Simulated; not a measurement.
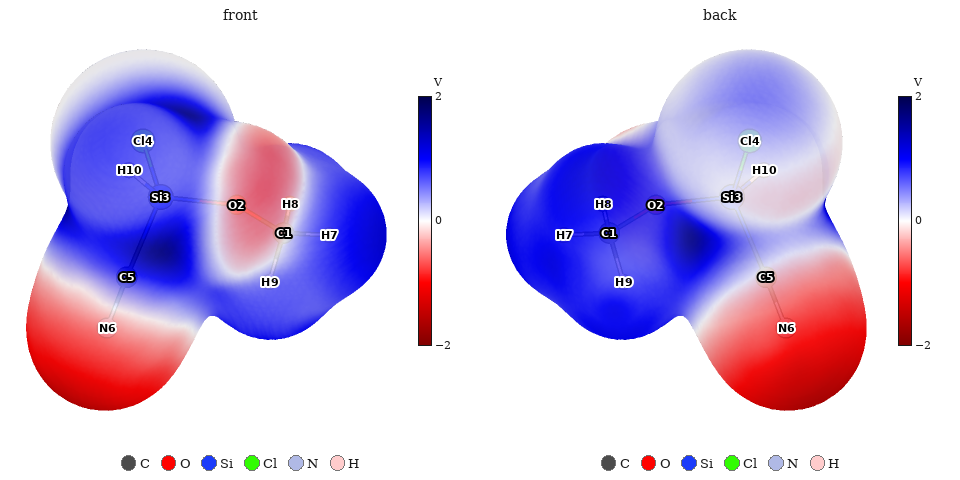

The picture shows: C2H4ClNOSi. The molecular electrostatic potential painted on the density surface at 0.002 e/bohr³, seen from the front and from behind; red is negative and blue positive.

Geometry: PBE0-D4/def2-TZVP.

Computed with RKS PBE0-D4/def2-TZVPP.

Input file:

```
crystal:
  periodic: [false, false, false]
  atoms:
    - {symbol: C, position_ang: [-0.375813, -1.182631, 0.988676]}
    - {symbol: O, position_ang: [0.765695, -0.626733, 0.356942]}
    - {symbol: Si, position_ang: [0.762371, 0.443249, -0.847730]}
    - {symbol: Cl, position_ang: [-0.143168, -0.265733, -2.528670]}
    - {symbol: C, position_ang: [-0.230977, 1.919689, -0.335906]}
    - {symbol: N, position_ang: [-0.846905, 2.826222, 0.017933]}
    - {symbol: H, position_ang: [-0.027666, -1.789958, 1.823321]}
    - {symbol: H, position_ang: [-0.932448, -1.815210, 0.292627]}
    - {symbol: H, position_ang: [-1.034751, -0.396774, 1.368888]}
    - {symbol: H, position_ang: [2.146663, 0.836579, -1.133279]}
basis:
  gaussian: {orbitals: def2-TZVPP}
hamiltonian: {xc: pbe0, dispersion: d4}
output: {orbitals: {seedname: orbitals}}
```

Launched as:

```sh
dft run in.yaml --threads 4 --pin off --events-out ev --progress --plain --max-ram 10444MiB
```

### Where is the surface potential most negative and most positive?

The most negative region (about −1.6 V) lies over N6, the most positive (about +1.6 V) over Si3. Cl4 shows a σ-hole: about +0.5 V at the tip opposite its bond, against about +0.1 V on its flanks. N6 is a likely acceptor of a hydrogen bond.

The PBE0-D4/def2-TZVPP single point behind this (10 atoms in its input) took 3.9 s (wall time) on 4 threads of Arm Neoverse V1. The host was shared with other jobs. The program was a development build.
